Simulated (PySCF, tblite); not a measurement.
# C5H8BFNP: geometry, infrared bands and NMR shifts

Aim: predict the infrared bands and NMR shifts of C5H8BFNP (`N#C[BH2-][P@H+]1CC=C(F)C1`).

The runs use tblite 0.8.0 and PySCF 2.14.0, with density-fitted response routines of our own; the level of theory stands in each step. All values are computed, except where a source is named. Atoms are numbered from 0 throughout.

## 1. The molecule as given

17 atoms, charge 0, multiplicity 1; geometry from: force field or distance geometry start.

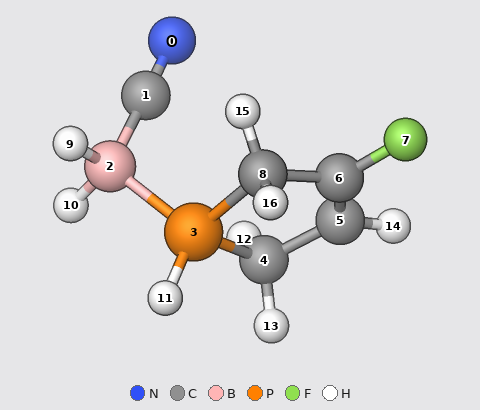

As it starts; nitrogen blue, carbon grey, boron pink, phosphorus orange, fluorine green, hydrogen white, atoms numbered.

## 2. Geometry optimisation with GFN2-xTB

The job: settings as JSON, then the geometry in Å.

```
{"job": {"kind": "relax", "xc": "GFN2-xTB", "basis": "xTB"}, "charge": 0, "multiplicity": 1}
N      2.398300    -2.017500     0.490300
C      2.231500    -0.896400     0.207600
B      2.038300     0.582100    -0.145000
P      0.173300     0.983000    -0.257300
C     -0.691900    -0.152400    -1.357600
C     -1.621900    -0.919800    -0.481700
C     -1.617700    -0.595900     0.815700
F     -2.426800    -1.228800     1.706500
C     -0.692300     0.489400     1.258500
H      2.527300     1.270700     0.689700
H      2.533300     0.806400    -1.204200
H     -0.076500     2.318000    -0.577700
H      0.019000    -0.835300    -1.855100
H     -1.265600     0.424700    -2.118700
H     -2.267800    -1.686900    -0.871200
H      0.011400     0.117400     2.033700
H     -1.278800     1.353300     1.656600
```

Command:

```bash
$ OMP_NUM_THREADS=1 python probes_run.py task.json out
```

This one command runs all jobs of the session in turn.

Log:

```text
step      E/eV     max force
  0    -710.84057    2.565
  1    -710.81976    7.681
  2    -711.00941    1.319
  3    -711.04525    1.167
  4    -711.07874    0.542
  5    -711.11751    0.589
  6    -711.13089    0.373
  7    -711.14043    0.228
  8    -711.14784    0.330
  9    -711.15659    0.440
 10    -711.16300    0.338
 11    -711.16719    0.154
 12    -711.16996    0.199
 13    -711.17279    0.213
 14    -711.17571    0.173
 15    -711.17838    0.150
 16    -711.18032    0.131
 17    -711.18156    0.120
 18    -711.18246    0.122
 19    -711.18327    0.094
 20    -711.18417    0.100
 21    -711.18513    0.086
 22    -711.18599    0.085
 23    -711.18675    0.084
 24    -711.18765    0.136
 25    -711.18890    0.186
 26    -711.19052    0.196
 27    -711.19226    0.137
 28    -711.19376    0.080
 29    -711.19491    0.102
 30    -711.19594    0.129
 31    -711.19691    0.090
 32    -711.19783    0.120
 33    -711.19872    0.126
 34    -711.19974    0.134
 35    -711.20096    0.088
 36    -711.20257    0.106
 37    -711.20360    0.105
 38    -711.20503    0.110
 39    -711.20624    0.105
 40    -711.20726    0.084
 41    -711.20785    0.072
 42    -711.20821    0.053
 43    -711.20846    0.036
 44    -711.20866    0.037
 45    -711.20886    0.038
 46    -711.20908    0.042
 47    -711.20933    0.048
 48    -711.20959    0.044
 49    -711.20982    0.033
 50    -711.21000    0.036
 51    -711.21016    0.031
 52    -711.21033    0.037
 53    -711.21056    0.043
 54    -711.21091    0.063
 55    -711.21145    0.082
 56    -711.21219    0.106
 57    -711.21312    0.119
 58    -711.21422    0.123
 59    -711.21560    0.115
 60    -711.21755    0.121
 61    -711.22008    0.171
 62    -711.22295    0.176
 63    -711.22544    0.145
 64    -711.22509    0.120
 65    -711.22841    0.094
 66    -711.22949    0.085
 67    -711.23119    0.075
 68    -711.23198    0.065
 69    -711.23265    0.139
 70    -711.23325    0.062
 71    -711.23375    0.096
 72    -711.23408    0.048
 73    -711.23423    0.034
 74    -711.23440    0.035
 75    -711.23453    0.036
 76    -711.23464    0.029
 77    -711.23473    0.026
 78    -711.23480    0.025
 79    -711.23488    0.023
 80    -711.23493    0.017
 81    -711.23497    0.015
 82    -711.23501    0.015
 83    -711.23504    0.017
 84    -711.23508    0.015
 85    -711.23511    0.010
 86    -711.23512    0.008
```

Step by step: (not every step is listed) (the energy doesn't fall at every step)

| step | energy from step 0 (eV) | largest force (eV/Å) |
| --- | --- | --- |
| 0 | 0.0000 | 2.5652 |
| 1 | 0.0208 | 7.6810 |
| 2 | -0.1688 | 1.3189 |
| 3 | -0.2047 | 1.1671 |
| 4 | -0.2382 | 0.5416 |
| 5 | -0.2769 | 0.5890 |
| 6 | -0.2903 | 0.3725 |
| 7 | -0.2999 | 0.2282 |
| 8 | -0.3073 | 0.3303 |
| 15 | -0.3378 | 0.1499 |
| 22 | -0.3454 | 0.0854 |
| 29 | -0.3543 | 0.1024 |
| 36 | -0.3620 | 0.1061 |
| 43 | -0.3679 | 0.0362 |
| 50 | -0.3694 | 0.0357 |
| 57 | -0.3726 | 0.1189 |
| 64 | -0.3845 | 0.1197 |
| 71 | -0.3932 | 0.0963 |
| 78 | -0.3942 | 0.0249 |
| 81 | -0.3944 | 0.0150 |
| 82 | -0.3944 | 0.0148 |
| 83 | -0.3945 | 0.0168 |
| 84 | -0.3945 | 0.0152 |
| 85 | -0.3945 | 0.0104 |
| 86 | -0.3946 | 0.0082 |

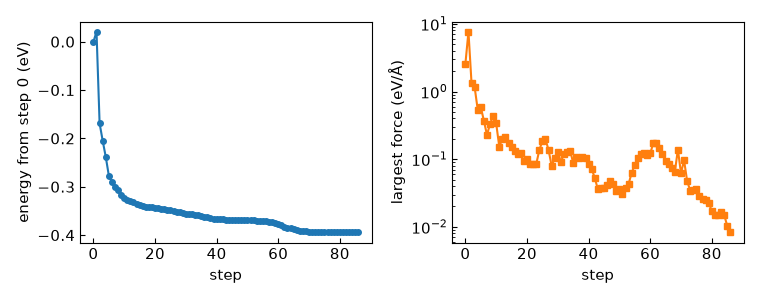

Energy and largest force along the relaxation.

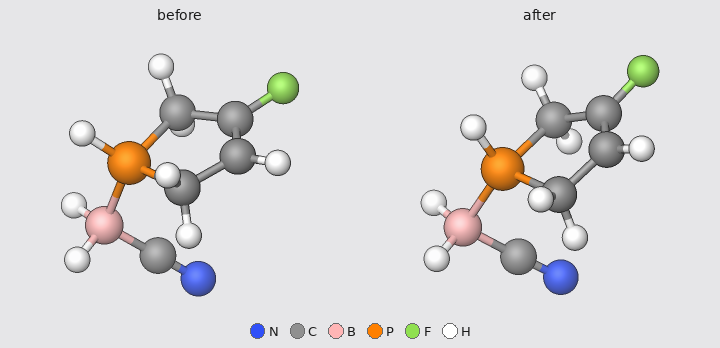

The geometry before (left) and after (right).

Distances of close pairs at the start and the end, largest changes first:

| bond | before (Å) | after (Å) | change (Å) |
| --- | --- | --- | --- |
| P3–C4 | 1.802 | 1.847 | +0.045 |
| P3–C8 | 1.814 | 1.842 | +0.028 |
| C8–H16 | 1.117 | 1.092 | -0.025 |
| C4–H13 | 1.114 | 1.092 | -0.022 |
| C1–B2 | 1.532 | 1.553 | +0.021 |
| N0–C1 | 1.168 | 1.149 | -0.019 |
| C6–F7 | 1.360 | 1.342 | -0.018 |
| C8–H15 | 1.111 | 1.096 | -0.015 |

The end geometry stands in the next job.

## 3. Harmonic vibrations with GFN2-xTB

The job: settings as JSON, then the geometry in Å.

```
{"job": {"kind": "ir", "xc": "GFN2-xTB", "basis": "xTB"}, "charge": 0, "multiplicity": 1}
N      2.398583    -1.815069     0.423509
C      2.334097    -0.698407     0.159238
B      2.184626     0.805818    -0.197543
P      0.264884     0.859416    -0.218253
C     -0.612970    -0.344915    -1.309215
C     -1.814925    -0.770762    -0.521584
C     -1.786811    -0.451393     0.761261
F     -2.757152    -0.771604     1.630881
C     -0.603433     0.292463     1.303950
H      2.569031     1.527052     0.664470
H      2.576301     1.061579    -1.289414
H     -0.474503     2.016604    -0.492106
H      0.047018    -1.198968    -1.499277
H     -0.873750     0.096609    -2.273647
H     -2.610739    -1.329407    -0.983281
H      0.048962    -0.381844     1.870325
H     -0.896216     1.114857     1.960778
```

Log:

```text
mode    cm-1     km/mol
  1      43.4      4.12
  2      58.2      1.91
  3     105.8     14.68
  4     118.7      1.76
  5     214.6      1.29
  6     251.3      0.25
  7     318.1      6.92
  8     355.1      9.14
  9     363.4      4.62
 10     429.2      3.19
 11     444.2      3.83
 12     550.6      5.57
 13     575.0      8.94
 14     675.4      4.52
 15     731.3      2.26
 16     735.2      5.97
 17     751.8     29.72
 18     785.1     12.23
 19     801.0     61.13
 20     822.3      5.61
 21     880.2      3.69
 22     891.1      3.64
 23     914.3     88.00
 24     918.9     26.20
 25     972.1     73.73
 26    1016.2      6.27
 27    1056.8     12.34
 28    1084.3      8.31
 29    1142.1     35.28
 30    1151.9     27.52
 31    1198.4     72.58
 32    1210.7     14.21
 33    1261.6    143.51
 34    1403.9     11.68
 35    1414.6      5.68
 36    1731.1     55.82
 37    2236.1    307.36
 38    2341.8    131.34
 39    2473.6    116.97
 40    2478.7    106.96
 41    2919.2      2.51
 42    2923.8      1.56
 43    2961.6      7.97
 44    2965.3      2.96
 45    3127.2      9.04
```

The strongest bands and the atoms that carry them (share of the mass-weighted mode):

| cm⁻¹ | km/mol | atoms |
| --- | --- | --- |
| 914 | 88.0 | H11 36 %, C4 11 % |
| 972 | 73.7 | B2 35 %, H10 31 %, H9 29 % |
| 1198 | 72.6 | C5 22 %, H14 17 %, C4 14 %, H15 13 % |
| 1262 | 143.5 | C6 47 %, H14 19 %, C8 16 % |
| 2236 | 307.4 | H11 97 % |
| 2342 | 131.3 | C1 58 %, N0 42 % |
| 2474 | 117.0 | H9 54 %, H10 42 % |
| 2479 | 107.0 | H10 51 %, H9 39 % |

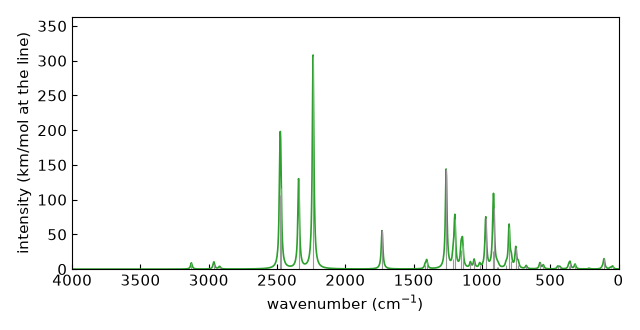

The infrared spectrum from these modes, unscaled. Lines are broadened to a width of 14 cm⁻¹ (Lorentzian).

## 4. NMR shieldings: PBE0/pcSseg-1

The job, as its differences from that of step 3:

```diff
@@ -1,2 +1,2 @@
-{"job": {"kind": "ir", "xc": "GFN2-xTB", "basis": "xTB"}, "charge": 0, "multiplicity": 1}
+{"job": {"kind": "nmr", "xc": "PBE0", "basis": "pcSseg-1"}, "charge": 0, "multiplicity": 1}
 N      2.398583    -1.815069     0.423509
```

With the program's defaults for keys left out, this is: GIAO PBE0/pcSseg-1 NMR shielding, non-relativistic, gas phase.

Log:

```text
coarse grid: 15248 points
cycle   1  E = -715.3634414408  dE =  1.330e+00  |g| = 6.149e-01  |ddm| = 3.822e+00
cycle   2  E = -715.2789438794  dE =  8.450e-02  |g| = 9.103e-01  |ddm| = 1.369e+00
cycle   3  E = -715.4425862944  dE = -1.636e-01  |g| = 2.125e-01  |ddm| = 7.981e-01
cycle   4  E = -715.4522907737  dE = -9.704e-03  |g| = 7.181e-02  |ddm| = 1.879e-01
cycle   5  E = -715.4532328234  dE = -9.420e-04  |g| = 2.316e-02  |ddm| = 5.378e-02
cycle   6  E = -715.4533508029  dE = -1.180e-04  |g| = 5.828e-03  |ddm| = 2.275e-02
cycle   7  E = -715.4533581791  dE = -7.376e-06  |g| = 2.256e-03  |ddm| = 7.566e-03
final grid: 144752 points
cycle   8  E = -715.5118507924  dE = -4.092e-05  |g| = 7.857e-03  |ddm| = 3.327e-02
cycle   9  E = -715.5118406613  dE =  1.013e-05  |g| = 1.030e-02  |ddm| = 1.640e-02
cycle  10  E = -715.5118661372  dE = -2.548e-05  |g| = 2.013e-03  |ddm| = 9.647e-03
cycle  11  E = -715.5118670479  dE = -9.107e-07  |g| = 5.622e-04  |ddm| = 1.655e-03
cycle  12  E = -715.5118671062  dE = -5.835e-08  |g| = 2.156e-04  |ddm| = 4.756e-04
cycle  13  E = -715.5118671152  dE = -8.993e-09  |g| = 6.464e-05  |ddm| = 1.883e-04
cycle  14  E = -715.5118671162  dE = -1.042e-09  |g| = 1.880e-05  |ddm| = 7.607e-05
cycle  15  E = -715.5118671163  dE = -7.094e-11  |g| = 5.382e-06  |ddm| = 2.054e-05
converged SCF energy = -715.5118671163

GIAO shielding tensors (ppm)
atom      isotropic    diamagn.    paramagn.     s11        s22        s33       span
  0 N      -72.558     339.087    -411.645   -263.452   -239.755    285.532    548.984
  1 C       54.581     263.300    -208.718    -63.667    -59.732    287.143    350.810
  2 B      149.275     189.851     -40.575    144.442    149.604    153.780      9.339
  3 P      344.256     968.887    -624.631    243.223    373.545    416.000    172.777
  4 C      163.014     256.992     -93.978    141.839    163.393    183.810     41.971
  5 C       77.723     260.169    -182.446    -15.217    101.516    146.871    162.088
  6 C       17.017     254.462    -237.445    -77.194     48.499     79.746    156.940
  7 F      278.753     472.403    -193.650    164.286    280.890    391.082    226.795
  8 C      160.085     259.497     -99.412    134.908    161.759    183.588     48.680
  9 H       29.949      27.798       2.151     26.607     28.243     34.998      8.391
 10 H       29.964      27.837       2.127     26.579     28.288     35.026      8.447
 11 H       26.449      30.635      -4.186     22.768     23.671     32.909     10.140
 12 H       28.296      33.300      -5.004     23.994     26.908     33.986      9.992
 13 H       29.234      31.641      -2.406     24.696     26.360     36.646     11.950
 14 H       26.202      30.578      -4.376     23.258     25.891     29.456      6.198
 15 H       28.099      32.988      -4.889     23.809     27.283     33.204      9.395
 16 H       29.162      30.994      -1.832     24.792     26.780     35.913     11.121
```

Run time: 42 s. Hardware: 1 thread of Arm Neoverse V1, shared host; peak memory 0.88 GiB.

The references, computed at this level on geometries of the same kind, shield at (ppm): 1H TMS 31.72, 13C TMS 186.9, 19F CFCl3 170.9, 15N NH3 267.7, 31P H3PO4 318.4, 11B BF3·OEt2 100.1. Their shielding less the atom's gives the shift. The references are single molecules in the gas phase, so shifts against H2O, NH3, PH3, H3PO4 or CFCl3 are not on the usual liquid scales and can be off by tens of ppm.

| atoms | environment | σ (ppm) | δ (ppm) | δ scaled to CDCl3 |
| --- | --- | --- | --- | --- |
| C6 | fully substituted alkene carbon | 17.0 | 169.9 | 163.9 |
| C1 | nitrile carbon | 54.6 | 132.3 | 127.3 |
| C5 | alkene CH | 77.7 | 109.2 | 104.7 |
| C8 | allylic sp3 CH2 bonded to P | 160.1 | 26.8 | 24.3 |
| C4 | allylic sp3 CH2 bonded to P | 163.0 | 23.9 | 21.4 |
| H14 | hydrogen on an alkene CH | 26.20 | 5.52 | 5.31 |
| H11 | hydrogen on a phosphorus bonded to 2 C, B, in a 5-membered ring | 26.45 | 5.27 | – |
| H15 | hydrogen on an allylic sp3 CH2 bonded to P | 28.10 | 3.62 | 3.52 |
| H12 | hydrogen on an allylic sp3 CH2 bonded to P | 28.30 | 3.42 | 3.33 |
| H16 | hydrogen on an allylic sp3 CH2 bonded to P | 29.16 | 2.55 | 2.51 |
| H13 | hydrogen on an allylic sp3 CH2 bonded to P | 29.23 | 2.48 | 2.45 |
| H9 | hydrogen on a boron bonded to C, P | 29.95 | 1.77 | – |
| H10 | hydrogen on a boron bonded to C, P | 29.96 | 1.75 | – |
| N0 | nitrile nitrogen | -72.6 | 340.3 | – |
| B2 | boron bonded to C, P, 2 H | 149.3 | -49.2 | – |
| P3 | phosphorus bonded to 2 C, B, H, in a 5-membered ring | 344.3 | -25.9 | – |
| F7 | vinylic fluorine | 278.8 | -107.8 | – |

The scaled column applies a straight-line fit of computed shieldings to shifts measured in CDCl3, and one for carbons that bear F (root-mean-square error 0.16 ppm for H, 1.9 ppm for C).

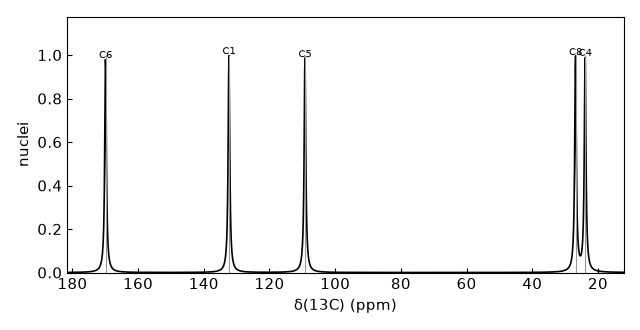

13C lines at the computed shifts, without couplings. Lines are broadened to a width of 0.58 ppm (Lorentzian).

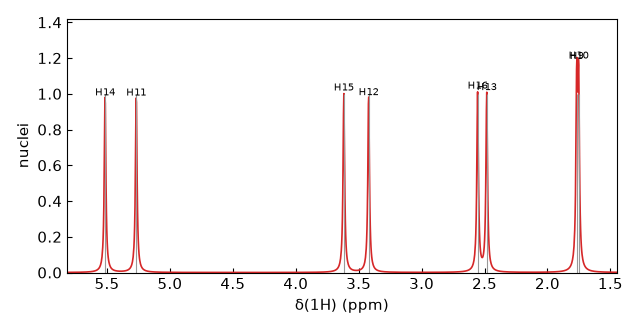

1H lines at the computed shifts, without couplings. Lines are broadened to a width of 0.02 ppm (Lorentzian).

Charges from the same density, by scheme (e):

| atoms | Mulliken | IAO | Hirshfeld | ESP fit |
| --- | --- | --- | --- | --- |
| N0 | -0.27 | -0.28 | -0.25 | -0.49 |
| C1 | -0.09 | 0.04 | 0.00 | 0.31 |
| B2 | -0.09 | -0.53 | -0.08 | -0.25 |
| P3 | 0.30 | 0.91 | 0.38 | 0.33 |
| C4 | -0.37 | -0.45 | -0.09 | -0.17 |
| C5 | -0.17 | -0.22 | -0.07 | -0.33 |
| C6 | 0.26 | 0.29 | 0.09 | 0.27 |
| F7 | -0.26 | -0.26 | -0.08 | -0.17 |
| C8 | -0.42 | -0.48 | -0.10 | -0.30 |

Mulliken charges:

N0 -0.27; C1 -0.09; B2 -0.09; P3 0.30; C4 -0.37; C5 -0.17; C6 0.26; F7 -0.26; C8 -0.42; H9 0.05; H10 0.05; H11 0.12; H12 0.20; H13 0.17; H14 0.13; H15 0.21; H16 0.18

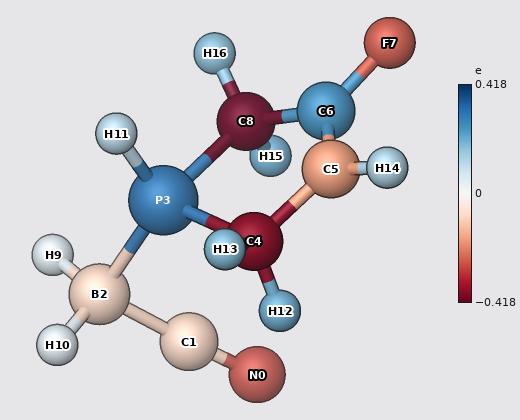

Mulliken charges, as colours on the atoms.

Mayer bond orders: N0–C1 2.92, C1–B2 0.84, B2–P3 0.76, P3–C4 0.96, C4–C5 1.02, C5–C6 1.84, C6–F7 0.96, C6–C8 1.05, C8–P3 0.95.

Ring of atoms P3, C4, C5, C6, C8: NICS(0) -5.6, NICS(1) -3.4, NICS(1)zz -0.8 ppm (means of both faces).

The fields below are evaluated on a grid from the run's orbitals.

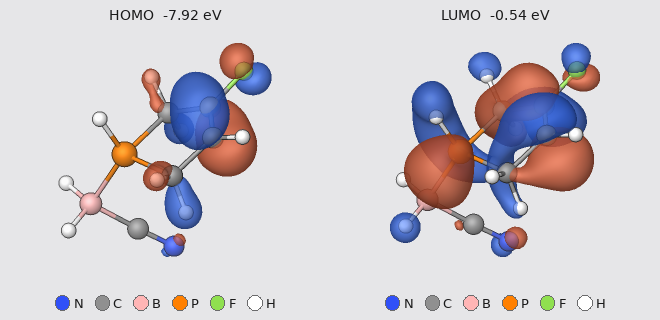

Frontier orbitals at PBE0/pcSseg-1; each surface holds 70 % of the orbital's density, blue and red mark the sign.

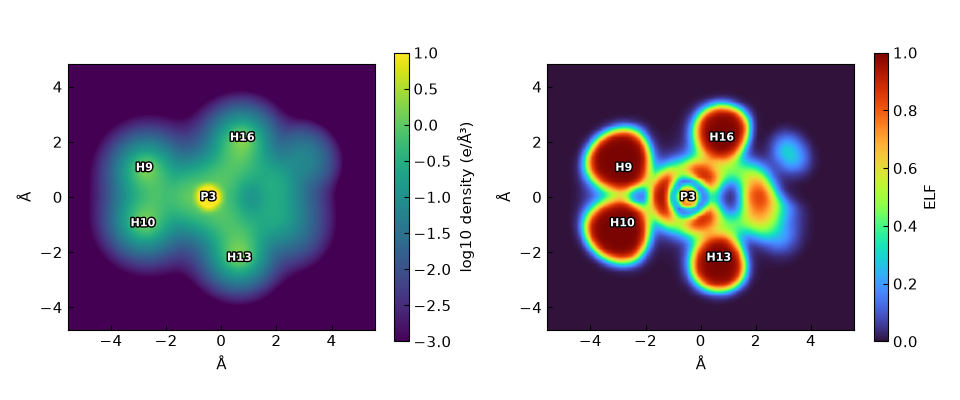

Density (left) and ELF (right) in a plane through or near 5 of the atoms.

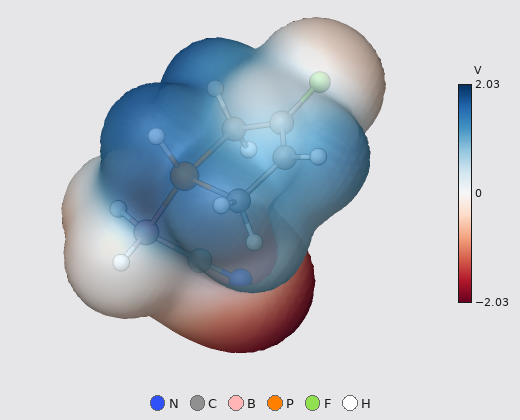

The potential that a unit positive charge feels on the 0.002 e/bohr³ surface, from -2.03 V near N0 to 1.77 V near H11.

## 5. What came out

| quantity | value |
| --- | --- |
| strongest single infrared mode (GFN2-xTB) | 2236 cm⁻¹, 307 km/mol |
| zero-point energy (GFN2-xTB) | 74.1 kcal/mol |
| 13C shifts against TMS (PBE0/pcSseg-1) | 169.9, 132.3, 109.2, 26.8, 23.9 ppm |
| 1H shifts against TMS (PBE0/pcSseg-1) | 5.52, 5.27, 3.62, 3.42, 2.55, 2.48, 1.77, 1.75 ppm |
| 15N shifts against NH3 (PBE0/pcSseg-1) | 340.3 ppm |
| 11B shifts against BF3·OEt2 (PBE0/pcSseg-1) | -49.2 ppm |
| 31P shifts against H3PO4 (PBE0/pcSseg-1) | -25.9 ppm |
| 19F shifts against CFCl3 (PBE0/pcSseg-1) | -107.8 ppm |
| surface potential, least and greatest | -2.03 V and 1.77 V |

The optimisation took 86 steps and gained 0.395 eV; among the close pairs (by a distance rule), P3–C4 changed most, from 1.802 to 1.847 Å. All 45 modes are real, so the xTB geometry is a minimum. The strongest single mode, at 2236 cm⁻¹, moves mainly H11. Unscaled tight-binding wavenumbers are off by several per cent, some by more. Its intensities can rank the bands wrongly. The most deshielded hydrogen is H14 (hydrogen on an alkene CH), at 5.52 ppm: a vinylic proton, deshielded by the sp2 carbon and the C=C anisotropy. At PBE0/pcSseg-1: The largest span, 549 ppm, is at N0, where the paramagnetic term is -412 ppm. At PBE0/pcSseg-1, counted by nearest atom on the grid, the HOMO lies on C5 35 %; C6 28 %, the LUMO on C5, C6 about 18 % each; P3 17 %.
